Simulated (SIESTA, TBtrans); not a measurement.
# Transport through methylbenzenedithiolate between adatoms on two Au(111) faces, 3 x 3 cell, part 2 of 3

A study of how the conductance of methylbenzenedithiolate between adatoms on two Au(111) faces, 3 x 3 cell changes with the level of theory. The current runs along the third cell vector; the first and last atoms are layers of the leads.

SIESTA 5.4.2 and TBtrans 5.4.2; PBE, numerical atomic orbitals (DZP), PseudoDojo norm-conserving files converted to PSML; other levels are named step by step (the session's first sound run).

So far. Step 2 (Bulk run of the lead): SIESTA lists orbital radii in bohr. The longest on the lead's atoms, 6.13 bohr, is 3.24 Å, so two such orbitals overlap up to 6.49 Å; the nearest atoms of layers two apart are 9.78 Å apart. The projectors of the pseudopotentials let the Hamiltonian reach a little farther than the overlap.

### Step 3. The junction at zero bias, case PBE, DZP

This step: PBE, numerical atomic orbitals (DZP), PseudoDojo norm-conserving files converted to PSML; periodic run of the junction (SIESTA 5.4.2).

The junction runs as a periodic cell, and its Hamiltonian is saved for the transmission.

DEV.fdf reads:

```
SystemLabel DEV
NumberOfAtoms 89
NumberOfSpecies 4
%block ChemicalSpeciesLabel
  1 79 Au
  2 16 S
  3 6 C
  4 1 H
%endblock ChemicalSpeciesLabel
LatticeConstant 1.0 Ang
%block LatticeVectors
  8.845906 0.000000 0.000000
  4.422953 7.660779 0.000000
  0.000000 0.000000 30.454935
%endblock LatticeVectors
AtomicCoordinatesFormat Ang
%block AtomicCoordinatesAndAtomicSpecies
  0.000000 0.000000 1.203775 1
  1.474318 2.553593 1.203775 1
  2.948635 5.107186 1.203775 1
  2.948635 0.000000 1.203775 1
  4.422953 2.553593 1.203775 1
  5.897271 5.107186 1.203775 1
  5.897271 0.000000 1.203775 1
  7.371588 2.553593 1.203775 1
  8.845906 5.107186 1.203775 1
  1.474318 0.851198 3.611326 1
  2.948635 3.404791 3.611326 1
  4.422953 5.958384 3.611326 1
  4.422953 0.851198 3.611326 1
  5.897271 3.404791 3.611326 1
  7.371588 5.958384 3.611326 1
  7.371588 0.851198 3.611326 1
  8.845906 3.404791 3.611326 1
  10.320223 5.958384 3.611326 1
  2.948635 1.702395 6.018877 1
  4.422953 4.255988 6.018877 1
  5.897271 6.809581 6.018877 1
  5.897271 1.702395 6.018877 1
  7.371588 4.255988 6.018877 1
  8.845906 6.809581 6.018877 1
  8.845906 1.702395 6.018877 1
  10.320223 4.255988 6.018877 1
  11.794541 6.809581 6.018877 1
  4.422953 2.553593 8.185672 1
  6.250336 2.324974 9.645383 2
  6.240767 2.253113 11.422710 3
  4.396119 1.133024 11.562944 4
  8.096302 3.325562 11.612318 4
  5.210980 1.606790 12.104347 3
  7.286904 2.831404 12.147500 3
  5.221441 1.551588 13.500438 3
  7.311905 2.784141 13.554092 3
  9.177603 3.875685 13.584642 4
  4.410741 1.034379 14.009098 4
  6.261361 2.140234 14.232911 3
  8.464315 3.422553 14.281673 3
  9.010411 2.674359 14.865044 4
  8.106329 4.218335 14.942685 4
  6.203259 2.022573 16.015108 2
  4.422953 2.553593 17.454161 1
  1.474318 0.851198 19.620957 1
  2.948635 3.404791 19.620957 1
  4.422953 5.958384 19.620957 1
  4.422953 0.851198 19.620957 1
  5.897271 3.404791 19.620957 1
  7.371588 5.958384 19.620957 1
  7.371588 0.851198 19.620957 1
  8.845906 3.404791 19.620957 1
  10.320223 5.958384 19.620957 1
  2.948635 1.702395 22.028507 1
  4.422953 4.255988 22.028507 1
  5.897271 6.809581 22.028507 1
  5.897271 1.702395 22.028507 1
  7.371588 4.255988 22.028507 1
  8.845906 6.809581 22.028507 1
  8.845906 1.702395 22.028507 1
  10.320223 4.255988 22.028507 1
  11.794541 6.809581 22.028507 1
  0.000000 0.000000 24.436058 1
  1.474318 2.553593 24.436058 1
  2.948635 5.107186 24.436058 1
  2.948635 0.000000 24.436058 1
  4.422953 2.553593 24.436058 1
  5.897271 5.107186 24.436058 1
  5.897271 0.000000 24.436058 1
  7.371588 2.553593 24.436058 1
  8.845906 5.107186 24.436058 1
  1.474318 0.851198 26.843609 1
  2.948635 3.404791 26.843609 1
  4.422953 5.958384 26.843609 1
  4.422953 0.851198 26.843609 1
  5.897271 3.404791 26.843609 1
  7.371588 5.958384 26.843609 1
  7.371588 0.851198 26.843609 1
  8.845906 3.404791 26.843609 1
  10.320223 5.958384 26.843609 1
  2.948635 1.702395 29.251159 1
  4.422953 4.255988 29.251159 1
  5.897271 6.809581 29.251159 1
  5.897271 1.702395 29.251159 1
  7.371588 4.255988 29.251159 1
  8.845906 6.809581 29.251159 1
  8.845906 1.702395 29.251159 1
  10.320223 4.255988 29.251159 1
  11.794541 6.809581 29.251159 1
%endblock AtomicCoordinatesAndAtomicSpecies
XC.Functional GGA
XC.Authors PBE
PAO.BasisSize DZP
PAO.EnergyShift 0.01 Ry
PAO.SplitNorm 0.15
Mesh.Cutoff 300 Ry
ElectronicTemperature 300 K
Spin non-polarized
MaxSCFIterations 200
SCF.MustConverge true
SCF.DM.Tolerance 0.0001
SCF.H.Tolerance 0.001 eV
SCF.Mixer.Method Pulay
SCF.Mixer.Weight 0.05
SCF.Mixer.History 10
WriteMullikenPop 1
%block kgrid.MonkhorstPack
  4 0 0 0.0
  0 4 0 0.0
  0 0 2 0.0
%endblock kgrid.MonkhorstPack
%block TS.Elecs
  Left
  Right
%endblock TS.Elecs
%block TS.Elec.Left
  HS ELEC.TSHS
  chemical-potential Left
  semi-inf-direction -A3
  electrode-position 1
  bulk false
  Eta 0.0001 eV
  Out-of-core true
  tbt.Out-of-core false
%endblock TS.Elec.Left
%block TS.Elec.Right
  HS ELEC.TSHS
  chemical-potential Right
  semi-inf-direction +A3
  electrode-position end -1
  bulk false
  Eta 0.0001 eV
  Out-of-core true
  tbt.Out-of-core false
%endblock TS.Elec.Right
%block TS.ChemPots
  Left
  Right
%endblock TS.ChemPots
%block TS.ChemPot.Left
  mu V/2
  contour.eq
    begin
      C-Left
      T-Left
    end
%endblock TS.ChemPot.Left
%block TS.Contour.C-Left
  part circle
  from -130.0 eV + V/2 to -10 kT + V/2
  points 40
  method g-legendre
%endblock TS.Contour.C-Left
%block TS.Contour.T-Left
  part tail
  from prev to inf
  points 10
  method g-fermi
%endblock TS.Contour.T-Left
%block TS.ChemPot.Right
  mu -V/2
  contour.eq
    begin
      C-Right
      T-Right
    end
%endblock TS.ChemPot.Right
%block TS.Contour.C-Right
  part circle
  from -130.0 eV - V/2 to -10 kT - V/2
  points 40
  method g-legendre
%endblock TS.Contour.C-Right
%block TS.Contour.T-Right
  part tail
  from prev to inf
  points 10
  method g-fermi
%endblock TS.Contour.T-Right
TS.Elecs.Neglect.Principal true
TS.Contours.Eq.Pole 2.5 eV
%block TS.Contours.nEq
  neq
%endblock TS.Contours.nEq
%block TS.Contour.nEq.neq
  part line
  from -|V|/2 - 5 kT to |V|/2 + 5 kT
  delta 0.02 eV
  method mid-rule
%endblock TS.Contour.nEq.neq
SaveElectrostaticPotential true
DM.UseSaveDM true
SolutionMethod diagon
TS.HS.Save true
```

Run with:

```console
> OMP_NUM_THREADS=1 mpirun -n 4 siesta DEV.fdf > dzp.scf0.out
```

The program printed:

```text
[set-up: chosen lines alone; mixer, timer, moment and ruler lines and repeats of a warning are left out throughout]
                           *  WELCOME TO SIESTA  *
reinit: Reading from file DEV.fdf
reinit: System Label: DEV
Semicore shell(s) with  8 electrons included in the valence for Au
# WARNING: This information might be incomplete!
siesta: System type = bulk
initatomlists: Number of atoms, orbitals, and projectors:     89  1553  1972
redata: Spin configuration                          = none
redata: Mesh Cutoff                                 =   300.0000 Ry
redata: Max. number of SCF Iter                     =      200
Total number of electrons:  1452.000000
siesta: k-grid: Number of k-points = 23
Attempting to read DM from file... Failed...
InitMesh: MESH = 80 x 80 x 320 = 2048000
InitMesh: Mesh cutoff (required, used) =   300.000   301.395 Ry
[...]
iscf     Eharris(eV)        E_KS(eV)     FreeEng(eV)     dDmax    Ef(eV) dHmax(eV)
   scf:    1  -297528.104930  -299243.485467  -299243.553836  1.933278  0.139274 91.742535
   scf:    2  -293486.632923  -298211.095665  -298211.206146  1.290840 -0.776136131.674373
   scf:    3  -299127.209028  -299884.886638  -299884.962040  1.067516 -0.719939 38.616550
   scf:    4  -300069.826794  -299998.990695  -299999.091083  0.257582 -1.259830 25.322617
   scf:    5  -300037.258390  -300027.980491  -300028.088959  0.095561 -1.380212 18.945112
   scf:    6  -299989.843731  -300079.792395  -300079.856042  1.084719 -2.357153 27.566203
   scf:    7  -300175.481253  -300138.385605  -300138.447589  0.520821 -2.491485 11.830689
   scf:    8  -300154.159156  -300154.819277  -300154.887369  0.431548 -2.668200  4.466890
   scf:    9  -300153.210044  -300154.201156  -300154.264466  0.056962 -2.675250  4.805330
   scf:   10  -300156.299681  -300155.364499  -300155.429523  0.023569 -2.678382  3.355033
   scf:   11  -300156.695581  -300156.341922  -300156.410947  0.077490 -2.696445  1.060097
   scf:   12  -300156.476339  -300156.452658  -300156.521085  0.014810 -2.691268  0.671476
   scf:   13  -300156.387641  -300156.466103  -300156.536264  0.045697 -2.689957  0.537911
   scf:   14  -300156.408689  -300156.442869  -300156.513236  0.011381 -2.693204  0.821444
   scf:   15  -300156.497699  -300156.497165  -300156.566587  0.030240 -2.693414  0.095965
   scf:   16  -300156.494072  -300156.497014  -300156.566805  0.008588 -2.695207  0.172118
   scf:   17  -300156.481467  -300156.495688  -300156.565179  0.013314 -2.696219  0.275537
   scf:   18  -300156.500685  -300156.501247  -300156.571174  0.010545 -2.698632  0.039078
   scf:   19  -300156.501986  -300156.501673  -300156.571717  0.001025 -2.700676  0.012720
   scf:   20  -300156.501741  -300156.501712  -300156.571789  0.000387 -2.701649  0.016922
   scf:   21  -300156.501733  -300156.501731  -300156.571850  0.000814 -2.702916  0.006120
   scf:   22  -300156.501741  -300156.501736  -300156.571870  0.000225 -2.703297  0.007581
   scf:   23  -300156.501750  -300156.501753  -300156.571922  0.000413 -2.704394  0.004975
   scf:   24  -300156.501740  -300156.501747  -300156.571926  0.000228 -2.704582  0.002600
   scf:   25  -300156.501747  -300156.501747  -300156.571927  0.000048 -2.704761  0.001597
   scf:   26  -300156.501736  -300156.501742  -300156.571927  0.000073 -2.705023  0.001468
   scf:   27  -300156.501745  -300156.501744  -300156.571928  0.000037 -2.705053  0.000663
SCF Convergence by DM+H criterion
max |DM_out - DM_in|         :     0.0000372066
max |H_out - H_in|      (eV) :     0.0006631669
SCF cycle converged after 27 iterations
[...]
siesta: E_KS(eV) =          -300156.5017
[...]
Max    2.102581    constrained
[...]
[... cut ...]
[...]
siesta: Final energy (eV):
siesta:  Band Struct. =  -48204.939056
siesta:       Kinetic =   86592.853331
siesta:       Hartree =  762145.441471
siesta:         Edftu =       0.000000
siesta:       Eso     =       0.000000
siesta:    Ext. field =       0.000000
siesta:         Exch. =  -49943.239025
siesta:         Corr. =   -3099.018640
siesta:     Bulk bias =       0.000000
siesta:   Exch.-corr. =  -53042.257665
siesta:  Ion-electron =-1620809.575991
siesta:       Ion-ion =  524957.037111
siesta:       Ekinion =       0.000000
siesta: D3 dispersion =       0.000000
siesta:         Total = -300156.501744
siesta:         Fermi =      -2.705053
[...]
WARNING: BASIS_ENTHALPY and BASIS_HARRIS_ENTHALPY files are deprecated. They will be removed in future releases.
[...]
dhscf: Vacuum level (max, mean) =    2.037172    1.831567 eV
[...]
Job completed
Job completed
```

Elapsed: 46 min, on 4 MPI ranks of Arm Neoverse V1, shared host; peak memory 1.7 GiB.

This step gave:

```yaml
free_energy: -300156.5719 eV
fermi_energy: -2.705 eV
orbitals: 1553
```

This run is periodic; the leads' self-energies come in only at the next step. The largest force on an atom between the electrode layers is 2.2 eV/Å, so this geometry lies well off its minimum at this level.

### Step 4. Transmission at zero bias, case PBE, DZP

This step: PBE, numerical atomic orbitals (DZP), PseudoDojo norm-conserving files converted to PSML; Hamiltonian of the periodic cell between leads' self-energies (TBtrans 5.4.2).

With the Hamiltonian fixed, the transmission follows on an energy grid along the real axis; no further self-consistency is needed.

TBT.fdf reads:

```
TS.Voltage 0 eV
TBT.HS DEV.TSHS
%block TBT.k
  4 0 0 0.0
  0 4 0 0.0
  0 0 1 0.0
%endblock TBT.k
%block TBT.Contour.line
  from -1.02 eV to 1.02 eV
  delta 0.04 eV
  method mid-rule
%endblock TBT.Contour.line
TBT.T.Bulk true
TBT.DOS.Gf true
TBT.T.Eig 3
TBT.Elecs.Eta 0.0001 eV
%include DEV.fdf
```

Run with:

```console
> OMP_NUM_THREADS=1 mpirun -n 4 tbtrans TBT.fdf > dzp.tbt0.out
```

The program printed:

```text
[set-up: chosen lines alone; mixer, timer, moment and ruler lines and repeats of a warning are left out throughout]
                           *  WELCOME TO TBtrans  *
reinit: Reading from file TBT.fdf
reinit: System Label: DEV
tbt: Number of transport k-points = 10
tbt: Electronic temperature (reference)             =  300.0000 K
tbt: No applied bias
tbt:           >> Electrodes <<
tbt: >> Left
tbt:   Chemical shift                               =    0.000000 eV
tbt:   Electronic temperature                       =  300.000000 K
tbt:   Electrode self-energy imaginary Eta          =  0.1000E-03 eV
tbt: >> Right
tbt:   Chemical shift                               =    0.000000 eV
tbt:   Electronic temperature                       =  300.000000 K
tbt:   Electrode self-energy imaginary Eta          =  0.1000E-03 eV
ts:              >> TBtrans contour <<
 Left principal cell is perfect!
 Right principal cell is perfect!
Region (35): [A]-device
  [ 28 -- 62 ]
  [ 1 -- 27 ]
  [ 28 -- 34 ]
  [ 63 -- 89 ]
  [ 45 -- 62 ]
Region (4): [TRI] device region
tbt: [memory] sum of electrode and sparse: 52.662 MB
tbt: Estimated file size of DEV.TBT.nc: 3.047 MB
[...]
Currents (ensure entire Fermi function window):
Left -> Right, V [V] / I [A]:  0.00000     V /  0.00000     A
Left -> Right, V [V] / P [W]:  0.00000     V /  0.00000     W
```

Wall time 31 min (4 MPI ranks); peak memory 0.64 GiB.

Numbers from this step:

```
transmission at the Fermi level : 0.6654
open channels of the lead       : 7.685
conductance                     : 0.6512 G₀
```

One spin. Table of transmission by energy, zero at the Fermi level:

| energy (eV) | transmission |
| --- | --- |
| -1.000 | 0.551 |
| -0.880 | 0.481 |
| -0.760 | 0.761 |
| -0.720 | 0.958 |
| -0.640 | 0.558 |
| -0.520 | 0.173 |
| -0.400 | 0.177 |
| -0.280 | 0.341 |
| -0.160 | 0.750 |
| -0.080 | 0.926 |
| -0.040 | 0.821 |
| 0.000 | 0.665 |
| 0.040 | 0.497 |
| 0.160 | 0.207 |
| 0.280 | 0.151 |
| 0.400 | 0.115 |
| 0.520 | 0.0310 |
| 0.640 | 0.0222 |
| 0.760 | 0.0180 |
| 0.880 | 0.0155 |
| 1.000 | 0.0140 |

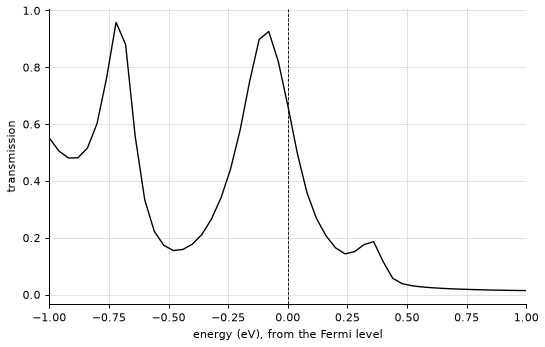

Transmission, plotted against energy.

At the mean Fermi level; k in fractions of b1, b2. Transmission by k:

| k1 | k2 | weight | t |
| --- | --- | --- | --- |
| -0.25 | -1.09e-17 | 0.125 | 0.7109 |
| 0 | 0 | 0.0625 | 0.9833 |
| 0.5 | 2.17e-17 | 0.0625 | 0.6825 |
| -0.25 | 0.25 | 0.125 | 0.6524 |
| 0 | 0.25 | 0.125 | 0.6749 |
| 0.25 | 0.25 | 0.125 | 0.6989 |
| 0.5 | 0.25 | 0.125 | 0.6477 |
| -0.25 | 0.5 | 0.125 | 0.5613 |
| 0 | 0.5 | 0.0625 | 0.5967 |
| 0.5 | 0.5 | 0.0625 | 0.4914 |

One spin. Table of open channels of the lead by energy, zero at the Fermi level:

| energy (eV) | open channels of the lead |
| --- | --- |
| -1.000 | 5.69 |
| -0.800 | 5.69 |
| -0.600 | 5.81 |
| -0.400 | 6.56 |
| -0.200 | 7.68 |
| 0.000 | 7.68 |
| 0.200 | 7.68 |
| 0.400 | 7.31 |
| 0.600 | 7.31 |
| 0.800 | 7.31 |
| 1.000 | 7.31 |

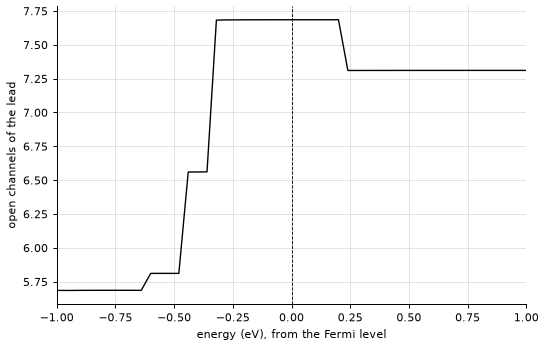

Open channels of the lead against energy.

Eigenchannel transmission against energy, zero at the Fermi level:

| energy (eV) | channel 1 | channel 2 |
| --- | --- | --- |
| -1.000 | 0.546 | 0.00488 |
| -0.800 | 0.592 | 0.00917 |
| -0.600 | 0.320 | 0.0145 |
| -0.400 | 0.171 | 0.00667 |
| -0.200 | 0.576 | 0.00251 |
| 0.000 | 0.664 | 9.4e-4 |
| 0.200 | 0.164 | 5.5e-4 |
| 0.400 | 0.115 | 4.1e-4 |
| 0.600 | 0.0241 | 1.6e-4 |
| 0.800 | 0.0168 | 1.4e-4 |
| 1.000 | 0.0138 | 1.3e-4 |

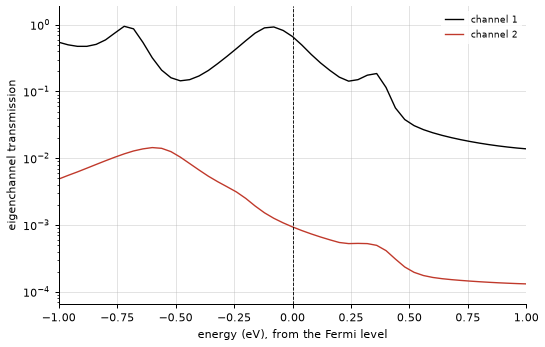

Eigenchannel transmission against energy.

The conductance is 0.651 G0. At the Fermi level one eigenchannel carries it, with T = 0.66 (means over the transverse mesh). By hand: With G0 = 2e²/h = 77.48 µS, G = 0.651 × 77.48 µS = 50.5 µS, a resistance of 19.8 kΩ a cell.

### Step 5. The junction at zero bias, case basis SZP

This step: PBE, numerical atomic orbitals (SZP), PseudoDojo norm-conserving files converted to PSML; periodic run of the junction (SIESTA 5.4.2).

Changed here: basis SZP. A smaller basis is cheaper as a rule and a larger one more complete; the conductance shows what that is worth. The electrode was run again at this level first.

DEV.fdf: that of step 3 with these lines changed.

```diff
@@ -109,3 +109,3 @@
 XC.Authors PBE
-PAO.BasisSize DZP
+PAO.BasisSize SZP
 PAO.EnergyShift 0.01 Ry
```

Run with:

```console
> OMP_NUM_THREADS=1 mpirun -n 4 siesta DEV.fdf > szp.scf0.out
```

The program printed:

```text
[...]
initatomlists: Number of atoms, orbitals, and projectors:     89  1067  1972
siesta: k-grid: Number of k-points = 23
Attempting to read DM from file... Failed...
InitMesh: MESH = 80 x 80 x 320 = 2048000
[...]
iscf     Eharris(eV)        E_KS(eV)     FreeEng(eV)     dDmax    Ef(eV) dHmax(eV)
[...]
scf:   23  -300110.800540  -300110.800553  -300110.871725  0.000645 -2.705751  0.004136
   scf:   24  -300110.800547  -300110.800550  -300110.871730  0.000120 -2.705797  0.001747
   scf:   25  -300110.800543  -300110.800547  -300110.871733  0.000042 -2.705843  0.001196
   scf:   26  -300110.800546  -300110.800547  -300110.871733  0.000019 -2.705907  0.000918
[...]
SCF Convergence by DM+H criterion
max |DM_out - DM_in|         :     0.0000187060
max |H_out - H_in|      (eV) :     0.0009184855
SCF cycle converged after 26 iterations
siesta:         Total = -300110.800547
siesta:         Fermi =      -2.705907
dhscf: Vacuum level (max, mean) =    2.877482    2.142096 eV
Job completed
```

It took 18 min on 4 MPI ranks; peak memory 1.4 GiB.

This step gave:

```
free energy  : -300110.8717 eV
Fermi energy : -2.706 eV
orbitals     : 1067
```

The largest force on an atom between the electrode layers is 2.5 eV/Å, so this geometry lies well off its minimum at this level.

(Part 2 of 3 ends here.)

[Logs are printed without paths, hosts, clocks, repeated set-up lines and the standing remarks that a program may print on its own settings, such as how far it seeks lower states.]

[Hosts, paths, dates, database ids (printed as entryN), source tags and the programs' standing remarks are cut or masked in the printed files.]

[The hand estimate by Mott's formula is printed only where it lies within 25 % of the full integral.]
